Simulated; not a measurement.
**C3H6OSSi: density, localisation and related maps**

Input file:

```
crystal:
  periodic: [false, false, false]
  atoms:
    - { symbol: C, position_ang: [-2.1486, 0.3851, -0.1252] }
    - { symbol: C, position_ang: [-1.0313, -0.1309, -0.2238] }
    - { symbol: C, position_ang: [0.0994, -0.7066, -0.3216] }
    - { symbol: O, position_ang: [0.2118, -2.0746, -0.4131] }
    - { symbol: Si, position_ang: [1.6829, 0.2537, -0.2903] }
    - { symbol: S, position_ang: [2.0822, 0.8433, 1.7597] }
    - { symbol: H, position_ang: [-2.6769, 0.5134, 0.8223] }
    - { symbol: H, position_ang: [-2.6482, 0.8465, -1.0251] }
    - { symbol: H, position_ang: [-0.7807, -2.3823, -0.3391] }
    - { symbol: H, position_ang: [1.549, 1.511, -1.0441] }
    - { symbol: H, position_ang: [2.8304, -0.5116, -0.766] }
    - { symbol: H, position_ang: [0.9069, 1.3977, 2.0004] }
basis:
  gaussian:
    orbitals: "6-31G*"
hamiltonian:
  xc: cam_b3lyp
output:
  orbitals: {}
```

Launched as:

```sh
python c3h6ossi_energy.py
```

Computed with SCF cam_b3lyp, Gaussian basis.

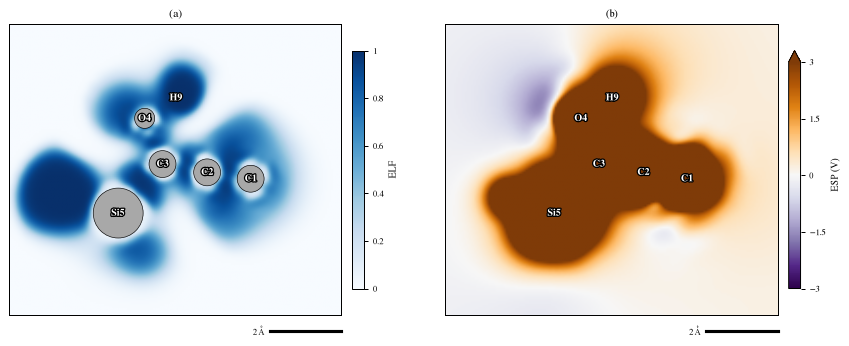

Figure 1. (a) ELF; (b) electrostatic potential on the plane of atoms O4, C3 and Si5. Grey discs cover the atomic cores in the ELF map.

> Describe what can be read from this map.

Atoms in the plane: C, O, Si and H.
C–C (1.23 Å): the ELF peaks at about 0.90 between the atoms (a short, multiple covalent bond).
C–O (1.38 Å): the ELF peaks at about 0.90 between the atoms, as expected for a shared but strongly polarised pair.
C–Si (1.85 Å): the ELF peaks at about 1 between the atoms: localised, covalent bonding.
O–H (1.04 Å): the ELF climbs to about 1 towards the hydrogen, as it does in any bond to H: a covalent bond by its length.
The ELF also peaks beside O4, away from the bonds: lone-pair regions.
In this plane, outside the dense part of the molecule, the potential is most negative (−1.6 V) near O4.

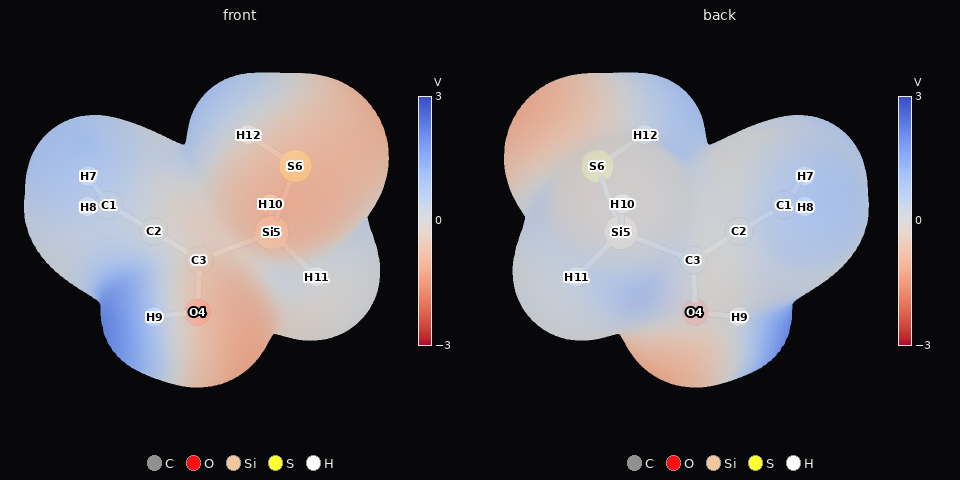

Figure 2. The electrostatic potential painted on the density surface at 0.001 e/bohr³, seen from the front and from behind; red is negative and blue positive.

> Which sites attract a positive test charge, and which a negative one?

A positive charge is drawn to the negative regions and a negative charge to the positive ones. The most negative region (about −1.1 V) lies over O4 and S6, the most positive (about +2.0 V) over H9.

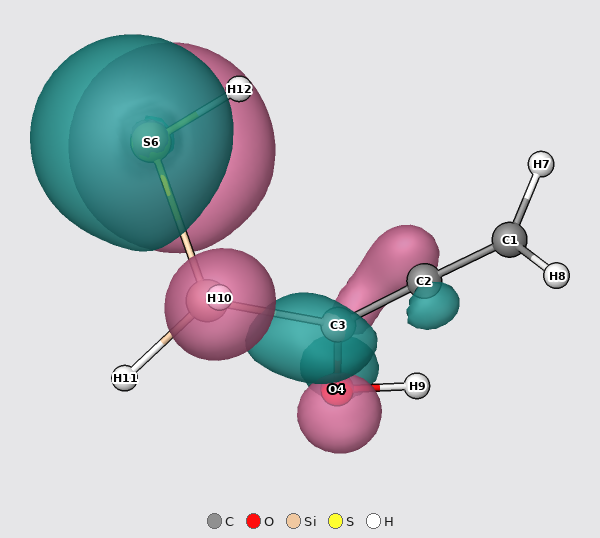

Figure 3. The HOMO−1 at ±0.1 Å⁻³ᐟ² (teal and pink are the two phases), seen at an oblique angle.

> Where does this orbital lie, and at what energy?

It lies mainly on S6 (about 75 %); largely a lone pair of S6. Its energy is −8.44 eV.

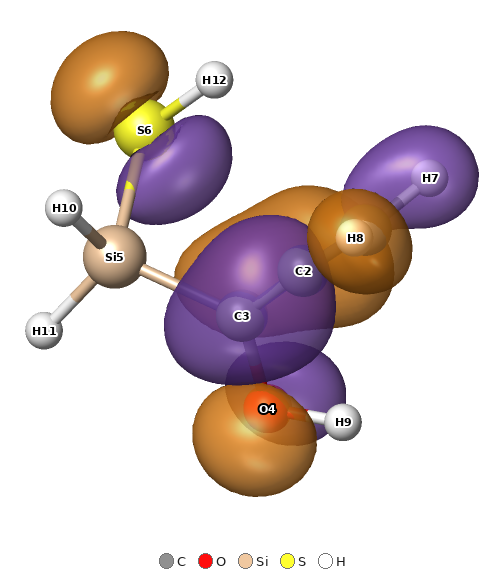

Figure 4. The HOMO at ±0.1 Å⁻³ᐟ² (orange and purple are the two phases), seen at an oblique angle.

> Describe this orbital and give its energy.

Its weight (Hirshfeld) is mainly on C2 (about 25 %), O4 (about 20 %), C3 (about 20 %), S6 (about 10 %) and C1 (about 5 %). Its energy is −7.87 eV.

Time and hardware: the run behind this (12 atoms in its input) took 5.8 s on one thread of Arm Neoverse V1. The host was shared, and the program was a development build.
